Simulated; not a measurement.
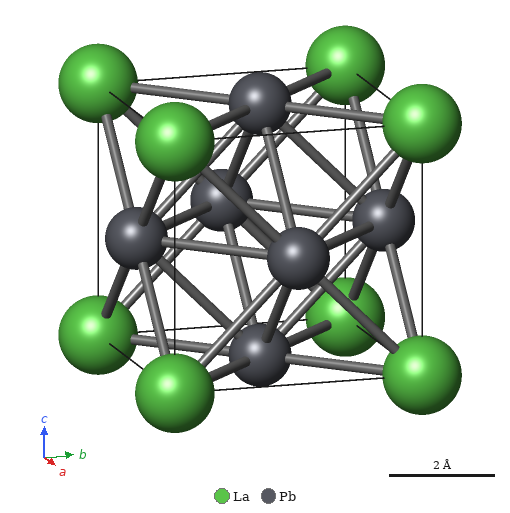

This ball-and-stick model is shown slightly off an axis. Lines trace the edges of the conventional unit cell.

Connected in the drawing: La–Pb up to 3.91 Å, Pb–Pb up to 3.56 Å (cut-off distances).

Q: Find the formula by counting the atoms in the cell.

A: LaPb3. The cell holds 1 La, 3 Pb, counting shared atoms by their share.

Q: State the lattice type.

A: Primitive cubic.

Q: Identify the space group.

A: Pm-3m (No. 221), with La on 1a and Pb on 3c.

Q: Identify the structure type.

A: Cu₃Au (L1₂) type.

Q: In how many dimensions do the bonds extend?

A: The bonds build a three-dimensional framework.

The model was built from a structure type known for this compound. The cell was then strained or its atoms displaced on purpose. The program was used for an electronic-structure calculation on it.

Time and hardware: the PBE single point behind this (4 atoms in its input) took 3.7 s of wall time on 2 threads of Intel Xeon Platinum 8259CL (Skylake/Cascade Lake), with a peak memory of 0.52 GiB. The host was shared, and the program was a development build.
